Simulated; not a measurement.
# NiSi₂/CeO₂/NiSi₂, plane by plane

A film of CeO₂ between NiSi₂ on both sides, with empty space beyond the electrodes. The picture shows the structure after relaxing the atoms with PBE.

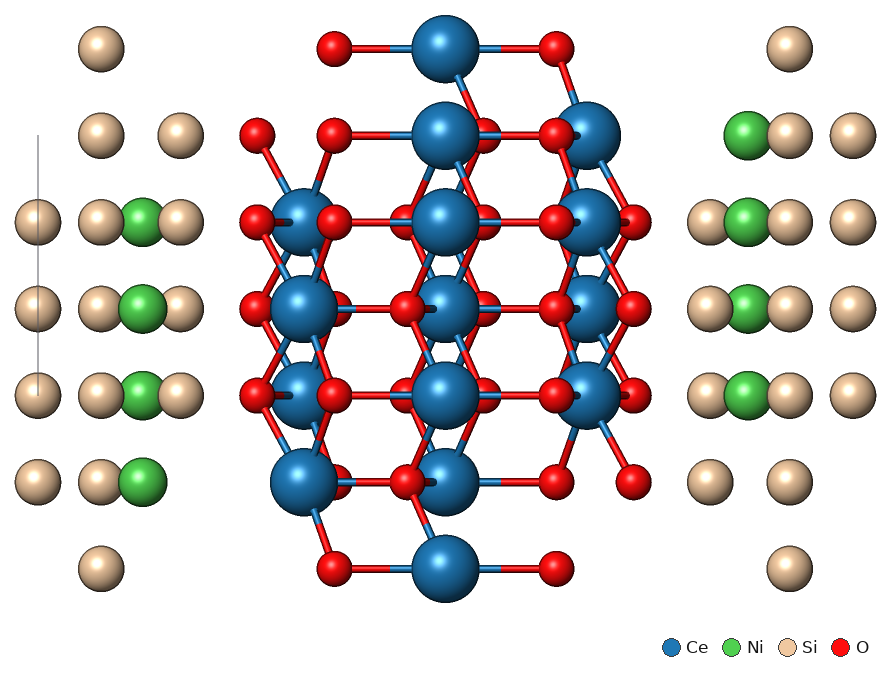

CeO₂ has the fluorite structure here. Left to right the picture shows four planes of NiSi₂, nine planes that each hold Ce or O, and four planes of NiSi₂. From its first to its last plane the CeO₂ film measures 8.36 Å. On both sides the electrode's nearest plane stands 1.70 Å away. To share one net in the plane, the materials are stretched (+) or compressed (−) along the interface: NiSi₂ by +0.3 % and CeO₂ by −0.3 %.

| plane | atoms | distance to the next (Å) |
| --- | --- | --- |
| 1 | 1 Si | 1.41 |
| 2 | 1 Si | 0.92 |
| 3 | 1 Ni | 0.84 |
| 4 | 1 Si | 1.70 |
| 5 | 1 O | 1.04 |
| 6 | 1 Ce | 0.68 |
| 7 | 1 O | 1.62 |
| 8 | 1 O | 0.85 |
| 9 | 1 Ce | 0.85 |
| 10 | 1 O | 1.62 |
| 11 | 1 O | 0.68 |
| 12 | 1 Ce | 1.04 |
| 13 | 1 O | 1.70 |
| 14 | 1 Si | 0.84 |
| 15 | 1 Ni | 0.92 |
| 16 | 1 Si | 1.41 |
| 17 | 1 Si |  |

Run time: 31 s on 8 threads of Arm Neoverse V2, shared host (relaxation of atoms, PBE, Ce3Si6Ni2O6, 17 atoms, k-mesh 8×8×1, cutoff 420 eV).
